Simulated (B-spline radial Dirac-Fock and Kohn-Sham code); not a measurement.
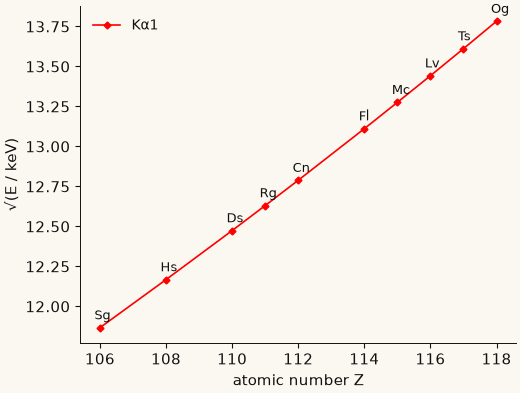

**Figure.** A Moseley plot: square roots of X-ray line energies of free neutral atoms against atomic number. Species: Sg, Hs, Ds, Rg, Cn, Fl, Mc, Lv, Ts and Og. Method: Dirac–Fock ΔSCF (average of configuration, Fermi nucleus, Breit and QED terms, no correlation) (computed with a B-spline radial atomic code).

Kα1 runs from 140.8 keV (Sg) to 190.0 keV (Og), and its square root rises by 0.160 √keV a unit of Z on average. The non-relativistic hydrogen-like slope for Kα1 is 0.101 √keV.
